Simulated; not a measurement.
## BHCl₂O: molecular dynamics (part 1 of 5)

The run: molecular dynamics of BHCl₂O. Method and program: RKS PBE/6-31G*.

It belongs to a series of runs on one base structure; here: dynamics from the start. Figures and captions count atoms from 1; the log counts them from 0 in places.

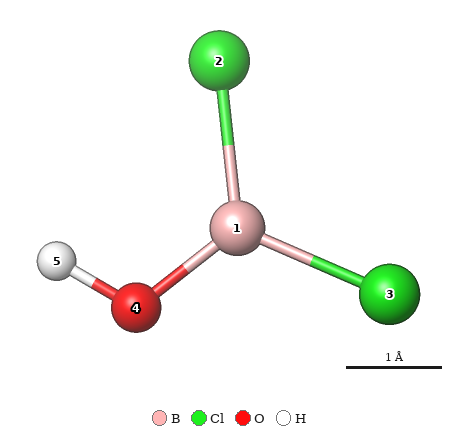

*The structure as given in the input (ball-and-stick view, seen on its broad side; atoms are numbered from 1 in the order of the input).*

Bond lengths as drawn: B–Cl 1.76 to 1.78 Å, B–O 1.36 Å and H–O 0.98 Å.

### Input
```yaml
crystal:
  periodic: [false, false, false]
  atoms:
    - { symbol: B, position_ang: [0.039096, -0.106196, -0.051352] }
    - { symbol: Cl, position_ang: [-0.052031, -0.093128, 1.72676] }
    - { symbol: Cl, position_ang: [1.57413, 0.194398, -0.860115] }
    - { symbol: O, position_ang: [-1.053102, -0.344032, -0.817656] }
    - { symbol: H, position_ang: [-1.849193, -0.497742, -0.269138] }
basis:
  gaussian: { orbitals: "6-31G*" }
hamiltonian:
  xc: pbe
md:
  timestep: 0.5
  n_steps: 250
  ensemble: nvt_langevin
  temperature: 100.0
  initial_velocities: maxwell_boltzmann
  seed: 840038
  friction: 0.05
```

Launched with:
```bash
dft run input.yaml --threads 1 --pin off --max-ram 2048MiB --backend cpu --events-out ev --progress --plain --runs-dir out
```

### Output
```
Engine: dft, aarch64-unknown-linux-gnu
Functional definition: PBE
  parameter kappa = 0.804
  parameter beta = 0.06672455060314922
  exchange = pbe_x(kappa = kappa, mu = beta*pi^2/3)
  correlation = pbe_c(beta = beta)
774 factors; their error is unknown
mean field evaluation 1: about -27770.1912 eV, gradient 4.8e1 eV
mean field evaluation 2: about -27749.6101 eV, gradient 1.1e2 eV
mean field evaluation 4: about -27774.0978 eV, gradient 3.2e0 eV
mean field evaluation 8: about -27774.0860 eV, gradient 1.8e-1 eV
mean field evaluation 16: about -27774.0860 eV, gradient 4.5e-5 eV
mean field -27774.08602254 eV, -1020.6788353765 hartree, gradient 4.5e-5 eV, S^2 0.000000; 0 other end points of the search recorded, 0 dependent functions left out
the calculation of the forces begins
reference -27774.08604506 eV, -1020.6788362044 hartree; 24, 24 occupied and 46, 46 virtual orbitals, 774 factors
md step     0: t =     0.00 fs  T =    80.0 K  F+E_penalty+E_count = -27774.08602254 eV  E_kin = 0.051704 eV  (25 SCF iters)
these checks for a lower state are left out or cut short: starts, cluster_reference, orbital_swaps, neighbouring_geometries, increment
774 factors; their error is unknown
mean field -27774.08557437 eV, -1020.6788189069 hartree, gradient 2.5e-5 eV, S^2 0.000000; 0 other end points of the search recorded, 0 dependent functions left out
the calculation of the forces begins
reference -27774.08559691 eV, -1020.6788197351 hartree; 24, 24 occupied and 46, 46 virtual orbitals, 774 factors
md step     1: t =     0.50 fs  T =    68.0 K  F+E_penalty+E_count = -27774.08557437 eV  E_kin = 0.043958 eV  (29 SCF iters)
[... from here on the SCF iterations and repeated set-up lines of each step are left out, up to the last step ...]
md step     2: t =     1.00 fs  T =    65.3 K  F+E_penalty+E_count = -27774.08418979 eV  E_kin = 0.042223 eV  (29 SCF iters)
md step     3: t =     1.50 fs  T =    46.3 K  F+E_penalty+E_count = -27774.08206604 eV  E_kin = 0.029929 eV  (29 SCF iters)
md step     4: t =     2.00 fs  T =    50.8 K  F+E_penalty+E_count = -27774.07982019 eV  E_kin = 0.032820 eV  (29 SCF iters)
md step     5: t =     2.50 fs  T =    50.4 K  F+E_penalty+E_count = -27774.07787849 eV  E_kin = 0.032602 eV  (29 SCF iters)
md step     6: t =     3.00 fs  T =    55.7 K  F+E_penalty+E_count = -27774.07659225 eV  E_kin = 0.036027 eV  (29 SCF iters)
md step     7: t =     3.50 fs  T =    53.9 K  F+E_penalty+E_count = -27774.07541715 eV  E_kin = 0.034867 eV  (30 SCF iters)
md step     8: t =     4.00 fs  T =    44.6 K  F+E_penalty+E_count = -27774.07428157 eV  E_kin = 0.028856 eV  (30 SCF iters)
md step     9: t =     4.50 fs  T =    43.6 K  F+E_penalty+E_count = -27774.07355674 eV  E_kin = 0.028164 eV  (30 SCF iters)
md step    10: t =     5.00 fs  T =    52.3 K  F+E_penalty+E_count = -27774.07269490 eV  E_kin = 0.033827 eV  (30 SCF iters)
md step    11: t =     5.50 fs  T =    55.5 K  F+E_penalty+E_count = -27774.07130129 eV  E_kin = 0.035852 eV  (29 SCF iters)
md step    12: t =     6.00 fs  T =    66.2 K  F+E_penalty+E_count = -27774.06939144 eV  E_kin = 0.042770 eV  (29 SCF iters)
md step    13: t =     6.50 fs  T =    81.9 K  F+E_penalty+E_count = -27774.06684752 eV  E_kin = 0.052908 eV  (29 SCF iters)
md step    14: t =     7.00 fs  T =    72.2 K  F+E_penalty+E_count = -27774.06351815 eV  E_kin = 0.046688 eV  (28 SCF iters)
md step    15: t =     7.50 fs  T =    68.7 K  F+E_penalty+E_count = -27774.06015555 eV  E_kin = 0.044415 eV  (28 SCF iters)
md step    16: t =     8.00 fs  T =    55.3 K  F+E_penalty+E_count = -27774.05762602 eV  E_kin = 0.035772 eV  (28 SCF iters)
md step    17: t =     8.50 fs  T =    44.5 K  F+E_penalty+E_count = -27774.05613506 eV  E_kin = 0.028772 eV  (26 SCF iters)
md step    18: t =     9.00 fs  T =    55.4 K  F+E_penalty+E_count = -27774.05539865 eV  E_kin = 0.035780 eV  (28 SCF iters)
md step    19: t =     9.50 fs  T =    52.4 K  F+E_penalty+E_count = -27774.05557889 eV  E_kin = 0.033872 eV  (28 SCF iters)
md step    20: t =    10.00 fs  T =    63.4 K  F+E_penalty+E_count = -27774.05648799 eV  E_kin = 0.040999 eV  (28 SCF iters)
md step    21: t =    10.50 fs  T =    52.1 K  F+E_penalty+E_count = -27774.05779578 eV  E_kin = 0.033649 eV  (28 SCF iters)
md step    22: t =    11.00 fs  T =    67.1 K  F+E_penalty+E_count = -27774.05941018 eV  E_kin = 0.043354 eV  (28 SCF iters)
md step    23: t =    11.50 fs  T =    64.1 K  F+E_penalty+E_count = -27774.06055317 eV  E_kin = 0.041421 eV  (29 SCF iters)
md step    24: t =    12.00 fs  T =    54.6 K  F+E_penalty+E_count = -27774.06118600 eV  E_kin = 0.035302 eV  (29 SCF iters)
md step    25: t =    12.50 fs  T =    52.9 K  F+E_penalty+E_count = -27774.06189641 eV  E_kin = 0.034167 eV  (29 SCF iters)
md step    26: t =    13.00 fs  T =    63.8 K  F+E_penalty+E_count = -27774.06258356 eV  E_kin = 0.041252 eV  (29 SCF iters)
md step    27: t =    13.50 fs  T =    57.9 K  F+E_penalty+E_count = -27774.06354810 eV  E_kin = 0.037419 eV  (29 SCF iters)
md step    28: t =    14.00 fs  T =    59.6 K  F+E_penalty+E_count = -27774.06516124 eV  E_kin = 0.038492 eV  (29 SCF iters)
md step    29: t =    14.50 fs  T =    48.2 K  F+E_penalty+E_count = -27774.06727701 eV  E_kin = 0.031167 eV  (29 SCF iters)
md step    30: t =    15.00 fs  T =    49.1 K  F+E_penalty+E_count = -27774.06978547 eV  E_kin = 0.031708 eV  (29 SCF iters)
md step    31: t =    15.50 fs  T =    50.4 K  F+E_penalty+E_count = -27774.07200776 eV  E_kin = 0.032558 eV  (29 SCF iters)
md step    32: t =    16.00 fs  T =    55.0 K  F+E_penalty+E_count = -27774.07313913 eV  E_kin = 0.035578 eV  (29 SCF iters)
md step    33: t =    16.50 fs  T =    52.8 K  F+E_penalty+E_count = -27774.07261153 eV  E_kin = 0.034139 eV  (29 SCF iters)
md step    34: t =    17.00 fs  T =    74.0 K  F+E_penalty+E_count = -27774.07079945 eV  E_kin = 0.047838 eV  (29 SCF iters)
md step    35: t =    17.50 fs  T =    71.4 K  F+E_penalty+E_count = -27774.06818667 eV  E_kin = 0.046114 eV  (29 SCF iters)
md step    36: t =    18.00 fs  T =    62.9 K  F+E_penalty+E_count = -27774.06560081 eV  E_kin = 0.040642 eV  (26 SCF iters)
md step    37: t =    18.50 fs  T =    58.0 K  F+E_penalty+E_count = -27774.06426628 eV  E_kin = 0.037466 eV  (29 SCF iters)
md step    38: t =    19.00 fs  T =    85.7 K  F+E_penalty+E_count = -27774.06422016 eV  E_kin = 0.055359 eV  (29 SCF iters)
md step    39: t =    19.50 fs  T =    87.3 K  F+E_penalty+E_count = -27774.06466063 eV  E_kin = 0.056401 eV  (29 SCF iters)
md step    40: t =    20.00 fs  T =    73.8 K  F+E_penalty+E_count = -27774.06455155 eV  E_kin = 0.047705 eV  (29 SCF iters)
md step    41: t =    20.50 fs  T =    77.6 K  F+E_penalty+E_count = -27774.06418064 eV  E_kin = 0.050168 eV  (29 SCF iters)
md step    42: t =    21.00 fs  T =    70.5 K  F+E_penalty+E_count = -27774.06335394 eV  E_kin = 0.045569 eV  (29 SCF iters)
md step    43: t =    21.50 fs  T =    73.6 K  F+E_penalty+E_count = -27774.06076809 eV  E_kin = 0.047559 eV  (29 SCF iters)
md step    44: t =    22.00 fs  T =    64.8 K  F+E_penalty+E_count = -27774.05614962 eV  E_kin = 0.041852 eV  (29 SCF iters)
md step    45: t =    22.50 fs  T =    60.1 K  F+E_penalty+E_count = -27774.05044809 eV  E_kin = 0.038862 eV  (29 SCF iters)
md step    46: t =    23.00 fs  T =    67.9 K  F+E_penalty+E_count = -27774.04516076 eV  E_kin = 0.043915 eV  (29 SCF iters)
md step    47: t =    23.50 fs  T =    63.6 K  F+E_penalty+E_count = -27774.04037922 eV  E_kin = 0.041075 eV  (29 SCF iters)
md step    48: t =    24.00 fs  T =    87.8 K  F+E_penalty+E_count = -27774.03563177 eV  E_kin = 0.056762 eV  (29 SCF iters)
md step    49: t =    24.50 fs  T =    88.9 K  F+E_penalty+E_count = -27774.03248675 eV  E_kin = 0.057465 eV  (28 SCF iters)
md step    50: t =    25.00 fs  T =    81.6 K  F+E_penalty+E_count = -27774.03138456 eV  E_kin = 0.052718 eV  (28 SCF iters)
md step    51: t =    25.50 fs  T =    73.7 K  F+E_penalty+E_count = -27774.03196058 eV  E_kin = 0.047630 eV  (27 SCF iters)
md step    52: t =    26.00 fs  T =    62.9 K  F+E_penalty+E_count = -27774.03324986 eV  E_kin = 0.040635 eV  (27 SCF iters)
md step    53: t =    26.50 fs  T =    62.9 K  F+E_penalty+E_count = -27774.03354858 eV  E_kin = 0.040673 eV  (28 SCF iters)
md step    54: t =    27.00 fs  T =    64.5 K  F+E_penalty+E_count = -27774.03177932 eV  E_kin = 0.041709 eV  (28 SCF iters)
md step    55: t =    27.50 fs  T =    58.3 K  F+E_penalty+E_count = -27774.02922824 eV  E_kin = 0.037700 eV  (26 SCF iters)
md step    56: t =    28.00 fs  T =    68.9 K  F+E_penalty+E_count = -27774.02789190 eV  E_kin = 0.044535 eV  (28 SCF iters)
md step    57: t =    28.50 fs  T =    79.4 K  F+E_penalty+E_count = -27774.02862663 eV  E_kin = 0.051319 eV  (28 SCF iters)
md step    58: t =    29.00 fs  T =    69.4 K  F+E_penalty+E_count = -27774.03153247 eV  E_kin = 0.044849 eV  (28 SCF iters)
md step    59: t =    29.50 fs  T =    94.7 K  F+E_penalty+E_count = -27774.03655330 eV  E_kin = 0.061203 eV  (28 SCF iters)
md step    60: t =    30.00 fs  T =    82.0 K  F+E_penalty+E_count = -27774.04319671 eV  E_kin = 0.053018 eV  (28 SCF iters)
md step    61: t =    30.50 fs  T =    87.4 K  F+E_penalty+E_count = -27774.04937427 eV  E_kin = 0.056480 eV  (28 SCF iters)
md step    62: t =    31.00 fs  T =    87.8 K  F+E_penalty+E_count = -27774.05389547 eV  E_kin = 0.056749 eV  (28 SCF iters)
md step    63: t =    31.50 fs  T =    81.9 K  F+E_penalty+E_count = -27774.05622129 eV  E_kin = 0.052936 eV  (28 SCF iters)
md step    64: t =    32.00 fs  T =    98.1 K  F+E_penalty+E_count = -27774.05680872 eV  E_kin = 0.063380 eV  (28 SCF iters)
md step    65: t =    32.50 fs  T =    88.6 K  F+E_penalty+E_count = -27774.05594615 eV  E_kin = 0.057270 eV  (28 SCF iters)
md step    66: t =    33.00 fs  T =    99.4 K  F+E_penalty+E_count = -27774.05544683 eV  E_kin = 0.064271 eV  (28 SCF iters)
md step    67: t =    33.50 fs  T =   105.2 K  F+E_penalty+E_count = -27774.05669353 eV  E_kin = 0.067990 eV  (28 SCF iters)
md step    68: t =    34.00 fs  T =    98.0 K  F+E_penalty+E_count = -27774.05932596 eV  E_kin = 0.063355 eV  (28 SCF iters)
md step    69: t =    34.50 fs  T =   112.7 K  F+E_penalty+E_count = -27774.06264358 eV  E_kin = 0.072860 eV  (28 SCF iters)
md step    70: t =    35.00 fs  T =   124.7 K  F+E_penalty+E_count = -27774.06556655 eV  E_kin = 0.080577 eV  (28 SCF iters)
md step    71: t =    35.50 fs  T =   145.1 K  F+E_penalty+E_count = -27774.06730743 eV  E_kin = 0.093795 eV  (28 SCF iters)
md step    72: t =    36.00 fs  T =   161.9 K  F+E_penalty+E_count = -27774.06678506 eV  E_kin = 0.104640 eV  (28 SCF iters)
md step    73: t =    36.50 fs  T =   156.2 K  F+E_penalty+E_count = -27774.06413201 eV  E_kin = 0.100947 eV  (28 SCF iters)
md step    74: t =    37.00 fs  T =   171.8 K  F+E_penalty+E_count = -27774.06003762 eV  E_kin = 0.111047 eV  (26 SCF iters)
md step    75: t =    37.50 fs  T =   171.5 K  F+E_penalty+E_count = -27774.05621150 eV  E_kin = 0.110809 eV  (28 SCF iters)
md step    76: t =    38.00 fs  T =   150.8 K  F+E_penalty+E_count = -27774.05428767 eV  E_kin = 0.097490 eV  (28 SCF iters)
md step    77: t =    38.50 fs  T =   158.2 K  F+E_penalty+E_count = -27774.05370356 eV  E_kin = 0.102234 eV  (28 SCF iters)
md step    78: t =    39.00 fs  T =   140.9 K  F+E_penalty+E_count = -27774.05252003 eV  E_kin = 0.091058 eV  (28 SCF iters)
md step    79: t =    39.50 fs  T =   114.3 K  F+E_penalty+E_count = -27774.04989605 eV  E_kin = 0.073846 eV  (28 SCF iters)
md step    80: t =    40.00 fs  T =   111.6 K  F+E_penalty+E_count = -27774.04592682 eV  E_kin = 0.072146 eV  (28 SCF iters)
md step    81: t =    40.50 fs  T =    99.9 K  F+E_penalty+E_count = -27774.04109733 eV  E_kin = 0.064555 eV  (29 SCF iters)
md step    82: t =    41.00 fs  T =    84.1 K  F+E_penalty+E_count = -27774.03685873 eV  E_kin = 0.054358 eV  (29 SCF iters)
md step    83: t =    41.50 fs  T =    90.6 K  F+E_penalty+E_count = -27774.03493749 eV  E_kin = 0.058541 eV  (29 SCF iters)
md step    84: t =    42.00 fs  T =   104.1 K  F+E_penalty+E_count = -27774.03549621 eV  E_kin = 0.067303 eV  (29 SCF iters)
md step    85: t =    42.50 fs  T =   112.5 K  F+E_penalty+E_count = -27774.03773885 eV  E_kin = 0.072684 eV  (29 SCF iters)
md step    86: t =    43.00 fs  T =   120.8 K  F+E_penalty+E_count = -27774.04162646 eV  E_kin = 0.078062 eV  (29 SCF iters)
md step    87: t =    43.50 fs  T =   136.3 K  F+E_penalty+E_count = -27774.04605294 eV  E_kin = 0.088114 eV  (29 SCF iters)
md step    88: t =    44.00 fs  T =   131.8 K  F+E_penalty+E_count = -27774.04971323 eV  E_kin = 0.085208 eV  (29 SCF iters)
md step    89: t =    44.50 fs  T =   151.5 K  F+E_penalty+E_count = -27774.05289030 eV  E_kin = 0.097937 eV  (29 SCF iters)
md step    90: t =    45.00 fs  T =   145.7 K  F+E_penalty+E_count = -27774.05539022 eV  E_kin = 0.094150 eV  (29 SCF iters)
md step    91: t =    45.50 fs  T =   140.3 K  F+E_penalty+E_count = -27774.05674892 eV  E_kin = 0.090656 eV  (29 SCF iters)
md step    92: t =    46.00 fs  T =   137.0 K  F+E_penalty+E_count = -27774.05839782 eV  E_kin = 0.088575 eV  (30 SCF iters)
md step    93: t =    46.50 fs  T =   155.0 K  F+E_penalty+E_count = -27774.06142761 eV  E_kin = 0.100157 eV  (26 SCF iters)
md step    94: t =    47.00 fs  T =   158.6 K  F+E_penalty+E_count = -27774.06420202 eV  E_kin = 0.102508 eV  (29 SCF iters)
md step    95: t =    47.50 fs  T =   140.9 K  F+E_penalty+E_count = -27774.06545790 eV  E_kin = 0.091066 eV  (29 SCF iters)
md step    96: t =    48.00 fs  T =   132.7 K  F+E_penalty+E_count = -27774.06546294 eV  E_kin = 0.085767 eV  (29 SCF iters)
md step    97: t =    48.50 fs  T =   140.0 K  F+E_penalty+E_count = -27774.06443162 eV  E_kin = 0.090483 eV  (29 SCF iters)
md step    98: t =    49.00 fs  T =   139.9 K  F+E_penalty+E_count = -27774.06280202 eV  E_kin = 0.090418 eV  (28 SCF iters)
md step    99: t =    49.50 fs  T =   133.5 K  F+E_penalty+E_count = -27774.06080077 eV  E_kin = 0.086302 eV  (28 SCF iters)
md step   100: t =    50.00 fs  T =   137.3 K  F+E_penalty+E_count = -27774.05834754 eV  E_kin = 0.088747 eV  (28 SCF iters)
md step   101: t =    50.50 fs  T =   130.7 K  F+E_penalty+E_count = -27774.05531738 eV  E_kin = 0.084443 eV  (28 SCF iters)
md step   102: t =    51.00 fs  T =   131.0 K  F+E_penalty+E_count = -27774.05302910 eV  E_kin = 0.084633 eV  (28 SCF iters)
md step   103: t =    51.50 fs  T =   117.4 K  F+E_penalty+E_count = -27774.05258838 eV  E_kin = 0.075848 eV  (28 SCF iters)
md step   104: t =    52.00 fs  T =   115.4 K  F+E_penalty+E_count = -27774.05279991 eV  E_kin = 0.074608 eV  (28 SCF iters)
md step   105: t =    52.50 fs  T =   104.9 K  F+E_penalty+E_count = -27774.05295074 eV  E_kin = 0.067775 eV  (28 SCF iters)
md step   106: t =    53.00 fs  T =    96.1 K  F+E_penalty+E_count = -27774.05172679 eV  E_kin = 0.062078 eV  (28 SCF iters)
md step   107: t =    53.50 fs  T =   106.0 K  F+E_penalty+E_count = -27774.04893538 eV  E_kin = 0.068506 eV  (28 SCF iters)
md step   108: t =    54.00 fs  T =    88.3 K  F+E_penalty+E_count = -27774.04592981 eV  E_kin = 0.057067 eV  (28 SCF iters)
md step   109: t =    54.50 fs  T =    72.7 K  F+E_penalty+E_count = -27774.04382837 eV  E_kin = 0.047015 eV  (28 SCF iters)
md step   110: t =    55.00 fs  T =    81.5 K  F+E_penalty+E_count = -27774.04225490 eV  E_kin = 0.052644 eV  (28 SCF iters)
md step   111: t =    55.50 fs  T =    85.0 K  F+E_penalty+E_count = -27774.04055102 eV  E_kin = 0.054956 eV  (28 SCF iters)
md step   112: t =    56.00 fs  T =    89.8 K  F+E_penalty+E_count = -27774.03863451 eV  E_kin = 0.058034 eV  (26 SCF iters)
md step   113: t =    56.50 fs  T =    75.4 K  F+E_penalty+E_count = -27774.03564953 eV  E_kin = 0.048741 eV  (28 SCF iters)
md step   114: t =    57.00 fs  T =    60.4 K  F+E_penalty+E_count = -27774.03211881 eV  E_kin = 0.039015 eV  (28 SCF iters)
md step   115: t =    57.50 fs  T =    54.6 K  F+E_penalty+E_count = -27774.02948366 eV  E_kin = 0.035315 eV  (28 SCF iters)
md step   116: t =    58.00 fs  T =    70.6 K  F+E_penalty+E_count = -27774.02748518 eV  E_kin = 0.045600 eV  (28 SCF iters)
md step   117: t =    58.50 fs  T =    64.5 K  F+E_penalty+E_count = -27774.02681414 eV  E_kin = 0.041688 eV  (28 SCF iters)
md step   118: t =    59.00 fs  T =    67.2 K  F+E_penalty+E_count = -27774.02764853 eV  E_kin = 0.043402 eV  (28 SCF iters)
md step   119: t =    59.50 fs  T =    85.9 K  F+E_penalty+E_count = -27774.02864159 eV  E_kin = 0.055489 eV  (28 SCF iters)
md step   120: t =    60.00 fs  T =    82.5 K  F+E_penalty+E_count = -27774.02907708 eV  E_kin = 0.053304 eV  (28 SCF iters)
md step   121: t =    60.50 fs  T =    72.5 K  F+E_penalty+E_count = -27774.02874382 eV  E_kin = 0.046881 eV  (28 SCF iters)
md step   122: t =    61.00 fs  T =    92.0 K  F+E_penalty+E_count = -27774.02773747 eV  E_kin = 0.059485 eV  (28 SCF iters)
md step   123: t =    61.50 fs  T =    91.2 K  F+E_penalty+E_count = -27774.02672874 eV  E_kin = 0.058960 eV  (28 SCF iters)
md step   124: t =    62.00 fs  T =   102.8 K  F+E_penalty+E_count = -27774.02653210 eV  E_kin = 0.066455 eV  (28 SCF iters)
md step   125: t =    62.50 fs  T =   103.0 K  F+E_penalty+E_count = -27774.02842278 eV  E_kin = 0.066560 eV  (28 SCF iters)
md step   126: t =    63.00 fs  T =   104.6 K  F+E_penalty+E_count = -27774.03221530 eV  E_kin = 0.067603 eV  (28 SCF iters)
md step   127: t =    63.50 fs  T =   135.6 K  F+E_penalty+E_count = -27774.03609838 eV  E_kin = 0.087615 eV  (28 SCF iters)
md step   128: t =    64.00 fs  T =   120.1 K  F+E_penalty+E_count = -27774.03872033 eV  E_kin = 0.077648 eV  (29 SCF iters)
md step   129: t =    64.50 fs  T =   111.2 K  F+E_penalty+E_count = -27774.03954976 eV  E_kin = 0.071840 eV  (29 SCF iters)
md step   130: t =    65.00 fs  T =   112.4 K  F+E_penalty+E_count = -27774.03883598 eV  E_kin = 0.072644 eV  (29 SCF iters)
md step   131: t =    65.50 fs  T =   113.7 K  F+E_penalty+E_count = -27774.03651312 eV  E_kin = 0.073486 eV  (26 SCF iters)
md step   132: t =    66.00 fs  T =   109.2 K  F+E_penalty+E_count = -27774.03366273 eV  E_kin = 0.070562 eV  (29 SCF iters)
md step   133: t =    66.50 fs  T =   119.2 K  F+E_penalty+E_count = -27774.03187321 eV  E_kin = 0.077029 eV  (29 SCF iters)
md step   134: t =    67.00 fs  T =   110.9 K  F+E_penalty+E_count = -27774.03126583 eV  E_kin = 0.071656 eV  (29 SCF iters)
md step   135: t =    67.50 fs  T =   106.4 K  F+E_penalty+E_count = -27774.03193080 eV  E_kin = 0.068796 eV  (29 SCF iters)
md step   136: t =    68.00 fs  T =   111.9 K  F+E_penalty+E_count = -27774.03336131 eV  E_kin = 0.072306 eV  (29 SCF iters)
md step   137: t =    68.50 fs  T =   107.4 K  F+E_penalty+E_count = -27774.03488666 eV  E_kin = 0.069392 eV  (29 SCF iters)
md step   138: t =    69.00 fs  T =   104.0 K  F+E_penalty+E_count = -27774.03711962 eV  E_kin = 0.067235 eV  (29 SCF iters)
md step   139: t =    69.50 fs  T =   104.3 K  F+E_penalty+E_count = -27774.03943352 eV  E_kin = 0.067418 eV  (29 SCF iters)
md step   140: t =    70.00 fs  T =    98.3 K  F+E_penalty+E_count = -27774.04044917 eV  E_kin = 0.063558 eV  (29 SCF iters)
md step   141: t =    70.50 fs  T =    93.0 K  F+E_penalty+E_count = -27774.04021378 eV  E_kin = 0.060078 eV  (29 SCF iters)
md step   142: t =    71.00 fs  T =    79.9 K  F+E_penalty+E_count = -27774.03951950 eV  E_kin = 0.051615 eV  (29 SCF iters)
```

Run time: the PBE/6-31G* dynamics run behind this (5 atoms in its input) needed 6.8 min of wall time on one thread of Arm Neoverse V2, with a peak memory of 0.11 GiB. The host was shared, and the program was a development build.
